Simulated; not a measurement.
# Where in k electrons pass: Al(111) / one layer of Cd(0001) / Al(111)

Electrons pass Al(111) / one layer of Cd(0001) / Al(111) along the stacking direction (PBE). Each point is one wave vector in the plane, which is kept on the way through; one spin is counted, at 0.01 eV from the Fermi level. The mesh has 30 × 30 points. All parts share one lattice in the plane, so those that would have another are stretched or squeezed there. The atoms stand where they were built, without relaxation.

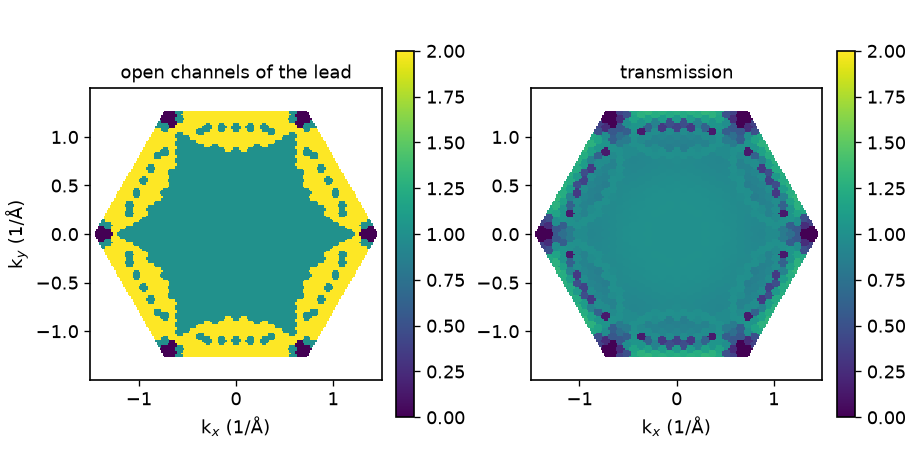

Averaged over the zone the lead offers 1.35 channels a cell and 0.90 passes, 66 %.

Values given without a source come from calculations.

The run (SCF and transmission, PBE, Al8Cd, 9 atoms, k-mesh 15×15×2, cutoff 420 eV) took 57 s on 4 threads of Intel Xeon Platinum 8375C at 2.90GHz (Ice Lake), shared host.
